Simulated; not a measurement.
# Random alloy of the monoclinic HfO2-TiO2 line, x = 0.0625 (96 atoms): geometry optimisation, part 2 of 4

Wanted: the relaxed structure of random alloy of the monoclinic HfO2-TiO2 line, x = 0.0625 (96 atoms) and its electronic structure.

Kohn-Sham DFT, PBE, PAW (set soft_2), plane waves.

The cell: 30 Hf, 64 O and 2 Ti. The host structure and its lattice constant were typed by rule, without a check against the phase diagram. Spin–orbit coupling is left out.

So far. Step 2 (Single point at the start): Neighbours are counted within 2.82 Å (O-Hf), 2.68 Å (O-Ti).

## (3) Cell and atoms relaxed

Cell and atoms are freed together, to release stress as well as forces.

Input file input.yaml:

```yaml
crystal:
  lattice:
    - [10.24762, 0.0, 0.0]
    - [0.0, 10.3473, 0.0]
    - [-1.76883, 0.0, 10.45795]
  atoms:
    [... the 96 atom lines of step 2 ...]
kpoints:
  mp_grid: { grid: [2, 2, 2] }
hamiltonian:
  xc: pbe
scf:
  occupations: { method: fermi_dirac, width: 0.025 }
output:
  forces: true
relax:
  f_tol: 0.04
  max_steps: 150
  cell: {}
```

Started as:

```
dft run input.yaml --threads 5 --pin off --max-ram 76800MiB --backend cuda --events-out ev --progress --plain --runs-dir out
```

Numbers of over 12 decimals in the logs are rounded to 6 here.

What it wrote:

```text
[...]
GPU FFT provider: cuFFT
GPU libraries: cuBLAS 13.8.2, cuFFT 12.4.0, cuSOLVER 12.3.4
Crystal: 96 atoms, lattice volume = 1108.911 Å³
Basis set: ecut = 420 eV, 21705 PW (Γ), exchange–correlation on 144×144×144 points (8 copies of the dense FFT grid, shifted against one another)
Bands: 713, of which v1, the nominal top of the filled ones, is band 594 counted from 1 (593 counted from 0)
Symmetry: 1 space group operations
[...]
k-points: 8
[...]
GPU buffer pool allocated for 373248 grid points (all kernels)
[...]
SCF iter   1: F=—  HF=-513124.982418 eV  |F-HF|=—  |Δ(HF+E_count)|=         —  Δρ=5.08e-3  dr2=5.92e-1  ethr=1.77e-3  ⟨swp⟩=5.0  Hψ=16955  notcnv=0  defer=775
[...]
SCF iter  11: F=-513124.899829 eV  HF=-513124.899829 eV  |F-HF|=7.86e-9  |Δ(HF+E_count)|=   1.13e-7  Δρ=1.95e-6  dr2=4.91e-8  ethr=8.42e-12  ⟨swp⟩=3.9  Hψ=15893  notcnv=0
SCF 1 converged in 11 iterations: F = -513124.899829 eV  dr2 = 4.91e-8
[...]
relax step   1: F+E_penalty+E_count = -513124.89982887 eV  Δ(F+E_penalty+E_count) = +0.000e0 eV  max|allowed force component| = 1.739e0 eV/Å  Δτ_max = 0.0000 Å  P = +3.929 GPa  Ω = 1108.911 Å³  (11 SCF iters, dr2 threshold 1.00e-7 eV, accepted)
[... from here on, the SCF cycles and remarks between the steps are left out ...]
relax step   2: F+E_penalty+E_count = -513126.24271569 eV  Δ(F+E_penalty+E_count) = -1.343e0 eV  max|allowed force component| = 6.947e-1 eV/Å  Δτ_max = 0.1162 Å  P = -1.241 GPa  Ω = 1126.349 Å³  energy of the carried Pulay correction = -8.362e-2 eV  (9 SCF iters, dr2 threshold 9.60e-6 eV, accepted)
relax step   3: F+E_penalty+E_count = -513126.65358363 eV  Δ(F+E_penalty+E_count) = -4.109e-1 eV  max|allowed force component| = 5.715e-1 eV/Å  Δτ_max = 0.0390 Å  P = -0.547 GPa  Ω = 1124.617 Å³  energy of the carried Pulay correction = -7.538e-2 eV  (7 SCF iters, dr2 threshold 9.60e-6 eV, accepted)
relax step   4: F+E_penalty+E_count = -513126.77959484 eV  Δ(F+E_penalty+E_count) = -1.260e-1 eV  max|allowed force component| = 4.316e-1 eV/Å  Δτ_max = 0.0286 Å  P = +0.125 GPa  Ω = 1121.835 Å³  energy of the carried Pulay correction = -6.210e-2 eV  (6 SCF iters, dr2 threshold 9.60e-6 eV, accepted)
relax step   5: F+E_penalty+E_count = -513126.84831837 eV  Δ(F+E_penalty+E_count) = -6.872e-2 eV  max|allowed force component| = 1.706e-1 eV/Å  Δτ_max = 0.0409 Å  P = +0.179 GPa  Ω = 1122.380 Å³  energy of the carried Pulay correction = -6.471e-2 eV  (6 SCF iters, dr2 threshold 9.60e-6 eV, accepted)
relax step   6: F+E_penalty+E_count = -513126.86835026 eV  Δ(F+E_penalty+E_count) = -2.003e-2 eV  max|allowed force component| = 1.045e-1 eV/Å  Δτ_max = 0.0261 Å  P = +0.075 GPa  Ω = 1123.301 Å³  energy of the carried Pulay correction = -6.910e-2 eV  (7 SCF iters, dr2 threshold 1.82e-6 eV, accepted)
relax step   7: F+E_penalty+E_count = -513126.87565772 eV  Δ(F+E_penalty+E_count) = -7.307e-3 eV  max|allowed force component| = 1.191e-1 eV/Å  Δτ_max = 0.0299 Å  P = -0.003 GPa  Ω = 1124.245 Å³  energy of the carried Pulay correction = -7.360e-2 eV  (7 SCF iters, dr2 threshold 6.83e-7 eV, accepted)
relax step   8: F+E_penalty+E_count = -513126.87825757 eV  Δ(F+E_penalty+E_count) = -2.600e-3 eV  max|allowed force component| = 4.643e-2 eV/Å  Δτ_max = 0.0312 Å  P = -0.008 GPa  Ω = 1125.197 Å³  energy of the carried Pulay correction = -7.814e-2 eV  (8 SCF iters, dr2 threshold 8.87e-7 eV, accepted)
relax step   9: F+E_penalty+E_count = -513126.87899615 eV  Δ(F+E_penalty+E_count) = -7.386e-4 eV  max|allowed force component| = 7.142e-2 eV/Å  Δτ_max = 0.0151 Å  P = -0.019 GPa  Ω = 1125.230 Å³  energy of the carried Pulay correction = -7.830e-2 eV  (8 SCF iters, dr2 threshold 1.35e-7 eV, accepted)
relax step  10: F+E_penalty+E_count = -513126.87955531 eV  Δ(F+E_penalty+E_count) = -5.592e-4 eV  max|allowed force component| = 7.069e-3 eV/Å  Δτ_max = 0.0074 Å  P = -0.002 GPa  Ω = 1125.256 Å³  energy of the carried Pulay correction = -7.842e-2 eV  (6 SCF iters, dr2 threshold 3.19e-7 eV, accepted)
relax step  11: F+E_penalty+E_count = -513126.96044877 eV  Δ(F+E_penalty+E_count) = -8.089e-2 eV  max|allowed force component| = 7.206e-3 eV/Å  Δτ_max = 0.0000 Å  P = +0.130 GPa  Ω = 1125.256 Å³  stress off target by 1.55e-1 GPa  SCF on the basis re-selected at this cell (its energy is not comparable with the rows above)  (8 SCF iters)
relax step  12: F+E_penalty+E_count = -513126.95696780 eV  Δ(F+E_penalty+E_count) = +3.481e-3 eV  max|allowed force component| = 2.691e-3 eV/Å  Δτ_max = 0.0025 Å  P = -0.010 GPa  Ω = 1126.049 Å³  energy of the carried Pulay correction = -3.832e-3 eV  (7 SCF iters, dr2 threshold 6.00e-8 eV, accepted)
relax step  13: F+E_penalty+E_count = -513126.96081535 eV  Δ(F+E_penalty+E_count) = -3.848e-3 eV  max|allowed force component| = 2.663e-3 eV/Å  Δτ_max = 0.0000 Å  P = -0.008 GPa  Ω = 1126.049 Å³  stress off target by 1.84e-2 GPa  SCF on the basis re-selected at this cell (its energy is not comparable with the rows above)  (5 SCF iters)
[...]
SCF converged after 5 iterations
Free energy (F): -513126.960815 eV
[...]
Internal energy: -513126.960815 eV  (E = F + TS)
E sigma→0 (E₀):  -513126.960815 eV
Fermi energy:    14.795920 eV
[...]
--- Forces (eV/Å), atoms counted from 1 ---
  atom   1  Hf    -0.00041011     0.00126940     0.00017137
  atom   2  Hf     0.00070226    -0.00099792    -0.00060917
  atom   3  Hf     0.00074421    -0.00033142    -0.00058264
  atom   4  Hf    -0.00214826    -0.00007728     0.00137609
  atom   5  O     -0.00062047    -0.00030035     0.00038868
  atom   6  O      0.00102456     0.00080718    -0.00033066
  atom   7  O     -0.00010777     0.00035328     0.00039995
  atom   8  O     -0.00113476    -0.00233456    -0.00001933
  atom   9  O     -0.00007184    -0.00067445    -0.00085312
  atom  10  O      0.00037170     0.00026208     0.00036329
  atom  11  O      0.00007934     0.00098182     0.00200604
  atom  12  O      0.00059965     0.00111431    -0.00053636
  atom  13  Ti    -0.00089408    -0.00054928    -0.00058372
  atom  14  Hf    -0.00053310    -0.00234692    -0.00066685
[...]
atom  95  O     -0.00058281    -0.00144553     0.00250972
  atom  96  O      0.00006008     0.00070537    -0.00190198
  max |Σ_I F_I| component: 5.94e-6 eV/Å
--- Stress (GPa, compression-positive) ---
       -0.018388       0.000644      -0.000212
        0.000644      -0.004477       0.000358
       -0.000212       0.000358       0.000040
  P = ⅓ Tr σ = -0.0076 GPa (-0.076 kbar)
--- Band table (eV; the first three rows and the last of 8) ---
[...]
--- Relaxed structure (11 steps of the walk, 11 accepted, 2 SCFs on fresh bases) ---
  F+E_penalty+E_count = -513126.96081535 eV   max|allowed force component| = 2.663e-3 eV/Å   (the final SCF, on the basis selected at the relaxed cell)
  cell:  # Å, volume = 1126.0489 Å³
    - [10.290536, 0.00300262, -0.010604]
    - [0.00303183, 10.390310, 0.000910038]
    - [-1.787059, 0.00040149, 10.533356]
  atoms:
    - { symbol: Hf, position: [0.137091, 0.020713, 0.104422] }
    - { symbol: Hf, position: [0.362059, 0.271849, 0.147422] }
    - { symbol: Hf, position: [0.364046, 0.479134, 0.398027] }
    - { symbol: Hf, position: [0.137623, 0.227106, 0.358073] }
[...]
- { symbol: O, position: [0.723447, 0.871824, 0.986124] }
```

It took 60 s on 1 × NVIDIA H100 80GB HBM3 with 5 threads of AMD EPYC 7R13 (Zen 3), shared host; peak memory 1.6 GiB; 2.4 min of CPU time.

That memory is the host's; the program planned up to 18.8 GiB on the GPU.

The program notes that the band table was not solved further than the SCF left it.

The steps of the relaxation:

```
step  energy less that of the first step (eV)  largest force component (eV/Å)  pressure (GPa)  volume (Å³)
   1                                   0.0000                          1.7395            3.93      1108.91
   2                                  -1.3429                          0.6947           -1.24      1126.35
   3                                  -1.7538                          0.5715           -0.55      1124.62
   4                                  -1.8798                          0.4316            0.13      1121.84
   5                                  -1.9485                          0.1706            0.18      1122.38
   6                                  -1.9685                          0.1045            0.07      1123.30
   7                                  -1.9758                          0.1191            0.00      1124.24
   8                                  -1.9784                          0.0464           -0.01      1125.20
   9                                  -1.9792                          0.0714           -0.02      1125.23
  10                                  -1.9797                          0.0071            0.00      1125.26
 11*                                  -2.0606                          0.0072            0.13      1125.26
  12                                  -2.0571                          0.0027           -0.01      1126.05
 13*                                  -2.0610                          0.0027           -0.01      1126.05
```

Relaxation steps marked * repeat the geometry before them on a plane-wave basis chosen anew for their cell, so energy and pressure can jump there.

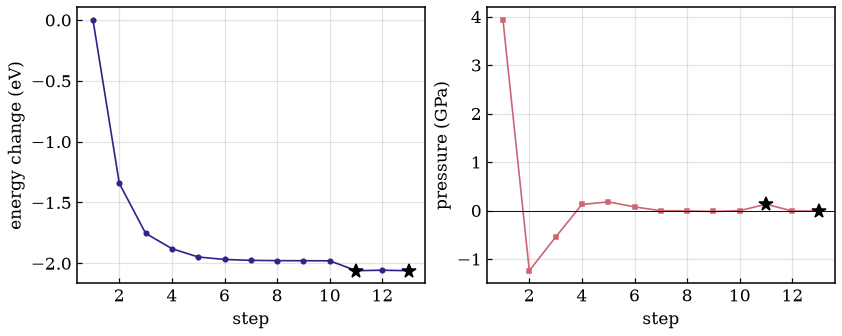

Energy and pressure along the relaxation. Stars mark steps on a basis chosen anew.

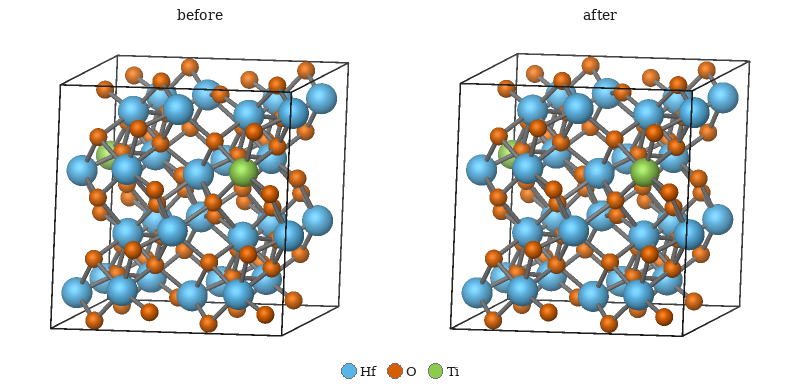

The structure before and after the relaxation, drawn at the same scale.

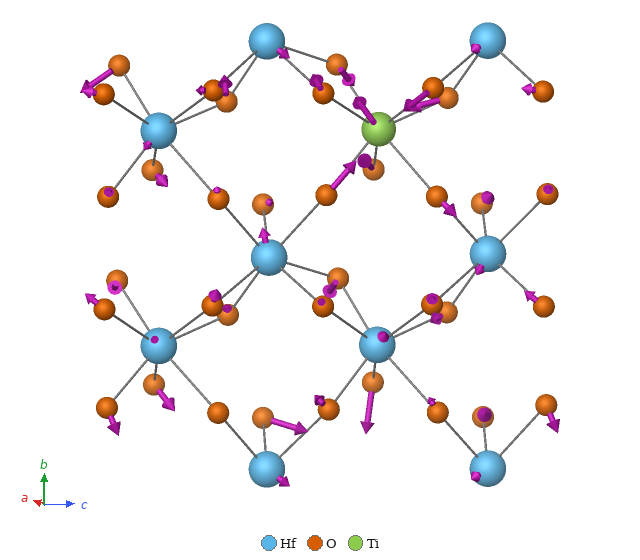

Displacements in the relaxation, exaggerated, measured against the changing cell; the longest in the cell stands for 0.16 Å. Drawn is a slice 4 Å thick, seen along the normal of the bc plane.

```
     cell as run  before   after  change
           a (Å)  10.248  10.291  +0.4 %
           b (Å)  10.347  10.390  +0.4 %
           c (Å)  10.606  10.684  +0.7 %
           β (°)   99.60   99.69  +0.1 %
           γ (°)   90.00   89.97  -0.0 %
volume (Å³/atom)   11.55   11.73  +1.5 %
```

The atoms that moved most (Å, as changes of fractional coordinates times the final cell):

```
atom      dx      dy      dz  length
Ti86   0.147   0.065  -0.022   0.162
 O41  -0.113   0.040  -0.058   0.134
 O17  -0.007  -0.129  -0.020   0.131
 O45  -0.021   0.074  -0.100   0.126
 O78   0.049  -0.069  -0.087   0.122
 O22  -0.063  -0.054   0.087   0.120
  O8  -0.048  -0.033   0.103   0.118
 O93   0.083  -0.063  -0.055   0.118
```

The relaxation changed the energy by -21.5 meV/atom, and atoms moved by 0.064 Å r.m.s., 0.16 Å at most.

## (4) Local order after relaxation

Bonds before and after, by the cutoffs listed below:

```
pair  bonds before  bonds after  mean before (Å)  mean after (Å)  spread before (Å)  spread after (Å)
O-Hf           210          210            2.146           2.160              0.080             0.080
O-Ti            14           14            2.156           2.108              0.082             0.166
```

Density 9.55 g/cm³, 11.73 Å³ an atom.

Pair distribution functions g(r), in bins of 0.2 Å:

```
r (Å)  total   O-O  O-Hf  O-Ti  Hf-Hf  Hf-Ti  Ti-Ti
 1.80   0.06  0.00  0.00  1.99   0.00   0.00   0.00
 2.00   1.45  0.00  3.14  5.09   0.00   0.00   0.00
 2.20   3.12  0.00  7.30  2.90   0.00   0.00   0.00
 2.40   0.12  0.11  0.09  1.21   0.00   0.00   0.00
 2.60   1.33  2.98  0.00  0.00   0.00   0.00   0.00
 2.80   1.02  2.29  0.00  0.00   0.00   0.00   0.00
 3.00   1.04  2.35  0.00  0.00   0.00   0.00   0.00
 3.20   0.21  0.45  0.00  0.00   0.00   0.72   0.00
 3.40   0.84  0.25  0.00  0.00   6.78   5.21   0.00
 3.60   1.02  1.14  0.74  1.03   1.42   2.94   0.00
 3.80   1.19  0.93  1.70  1.48   0.07   0.99  15.70
 4.00   1.63  1.51  1.36  1.34   3.50   0.90   0.00
 4.20   0.86  0.80  1.13  0.77   0.00   0.88   0.00
 4.40   1.13  0.43  2.02  3.25   0.00   0.37   0.00
 4.60   0.94  0.51  1.48  0.65   0.67   0.36   0.00
 4.80   0.86  0.90  1.02  1.06   0.00   0.00   0.00
 5.00   0.56  0.23  1.02  0.99   0.00   0.59   0.00
 5.20   1.07  1.62  0.29  0.13   2.12   1.38   0.00
 5.40   1.50  2.21  0.91  1.20   0.94   1.30   0.00
 5.60   0.78  0.83  0.91  0.90   0.00   0.47   0.00
 5.80   1.26  1.12  1.12  0.62   2.50   2.64   0.00
 6.00   0.55  0.42  0.72  1.27   0.37   0.00   0.00
 6.20   1.06  1.53  0.64  0.55   0.90   0.78   0.00
 6.40   0.89  1.20  0.47  0.60   1.20   2.19   0.00
 6.60   1.14  0.56  1.56  1.13   1.95   1.02   0.00
 6.80   1.19  1.06  1.34  1.66   0.97   1.29   0.00
 7.00   0.75  0.33  1.32  1.15   0.21   0.30   0.00
 7.20   0.72  0.81  0.65  0.94   0.53   1.28   0.00
```

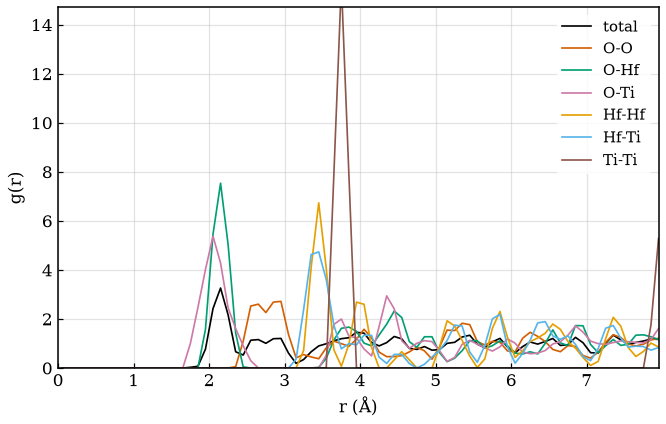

Pair distribution functions, lightly smoothed, with peaks cut at 14.

Bonds by pair of elements; cutoffs follow the first minimum of g(r), held within bounds set by covalent radii, and pairs that aren't listed don't count as bonded:

```
pair A-B  cutoff (Å)  bonds  mean length (Å)  spread (Å)  shortest (Å)  B about A  A about B
    O-Hf        2.82    210             2.16        0.08          2.03       3.28          7
    O-Ti        2.77     14             2.11       0.166          1.86      0.219          7
```

How many atoms have how many bonded neighbours:

```
element  mean   3   4   7
     Hf     7   0   0  30
      O   3.5  32  32   0
     Ti     7   0   0   2
```

Bond angles, per cent of each kind in bins of 5°:

```
angle (°)  O-Hf-O  Hf-O-Hf  O-Ti-O  Hf-O-Ti
    65–70     0.3      0.0     0.0      0.0
    70–75    23.7      0.0    28.6      0.0
    75–80     9.4      0.0     4.8      0.0
    80–85     8.2      0.0     7.1      0.0
    85–90    15.2      0.0    14.3      0.0
    90–95     0.3      0.0     2.4      0.0
   95–100     0.0     11.1     0.0     14.7
  100–105     4.8     30.4     0.0     23.5
  105–110     0.0     31.2     7.1     29.4
  110–115     1.9      4.7     4.8     14.7
  115–120    12.2      0.0     7.1      0.0
  120–125     0.2      0.0     0.0      0.0
  125–130     0.0      0.0     0.0      0.0
  130–135     4.4     11.1     2.4     11.8
  135–140     1.9      0.0     2.4      0.0
  140–145     6.2      2.8     4.8      0.0
  145–150     1.8      8.7     4.8      5.9
  150–155     4.4      0.0     4.8      0.0
  155–160     0.3      0.0     0.0      0.0
  160–165     0.0      0.0     0.0      0.0
  165–170     4.8      0.0     2.4      0.0
  170–175     0.0      0.0     2.4      0.0
```

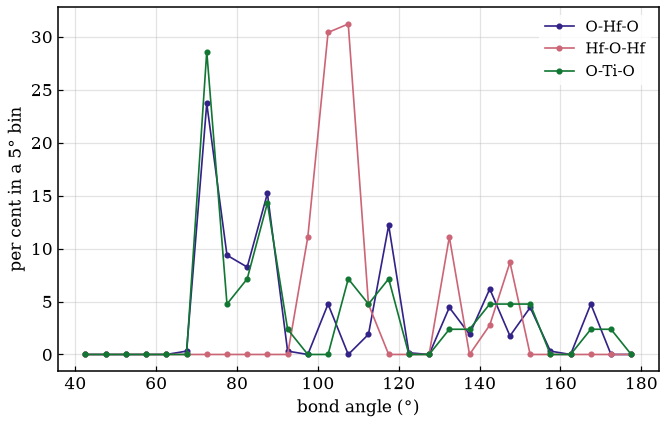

Distributions of the most common bond angles.

Bond angles (no mean is given where the spread exceeds 20°):

```
  angle  count  mean (°)  spread (°)
 O-Hf-O    630         -           -
Hf-O-Hf    253       112          15
 O-Ti-O     42         -           -
Hf-O-Ti     34       111        13.3
Ti-O-Ti      1       148           0
```

Bond length by coordination (bonds to H left out):

```
element  coordination  atoms  mean bond length (Å)
      O             3     32                  2.08
      O             4     32                  2.21
```

First main peaks of g(r), for some of the pairs, lie near 2.61 Å (O-O), 2.16 Å (O-Hf), 2.07 Å (O-Ti), 3.45 Å (Hf-Hf) and 3.39 Å (Hf-Ti). With the cutoffs above, all Hf atoms have 7, 50 % of O atoms have 3 and as many 4 and all Ti atoms have 7 bonded neighbours.

(Part 2 of 4 ends here.)

[Logs are printed without paths, hosts, clocks, repeated set-up lines and the standing remarks that a program may print on its own settings, such as how far it seeks lower states.]

[Hosts, paths, dates, database ids (printed as entryN), source tags and the programs' standing remarks are cut or masked in the printed files.]
